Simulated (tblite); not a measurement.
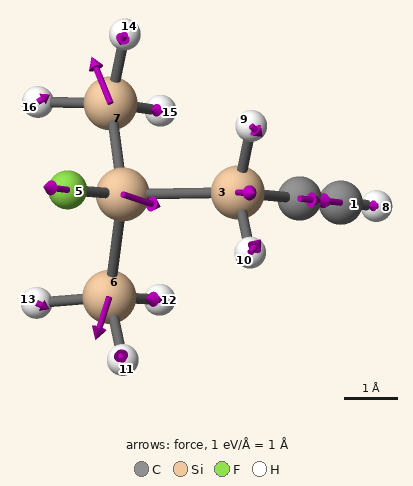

Starting geometry of C₂H₉FSi₄ with the computed forces as purple arrows. Style: ball-and-stick. Shown face on.

All numbers below come from GFN2-xTB geometry optimisation, gas phase (tblite 0.8.0). 

### Is this structure relaxed? If not, where do the atoms go?

It isn't relaxed: the largest force vector, on a Si atom, is 1.06 eV/Å. The final displacements have little in common with the starting forces (cosine between the two patterns 0.28). After 61 geometry steps the energy has fallen by 30.6 kJ/mol. The largest moves after the best rigid fit, 0.37 Å, are those of H atoms. Largest moves by element: H 0.37 Å, Si 0.29 Å, F 0.24 Å, C 0.19 Å. Some distances before and after: Si–Si 2.270 → 2.332 Å, Si–Si 2.294 → 2.342 Å, F–Si 1.605 → 1.652 Å, H–Si 1.491 → 1.472 Å. Among the angles between lasting bonds that change: Si–Si–Si 107.2° → 116.9°, Si–Si–F 111.6° → 102.3°, F–Si–Si 112.6° → 103.6°. The run took 0.38 s on 1 thread of AMD EPYC 9R45 96-Core Processor, on a shared host.
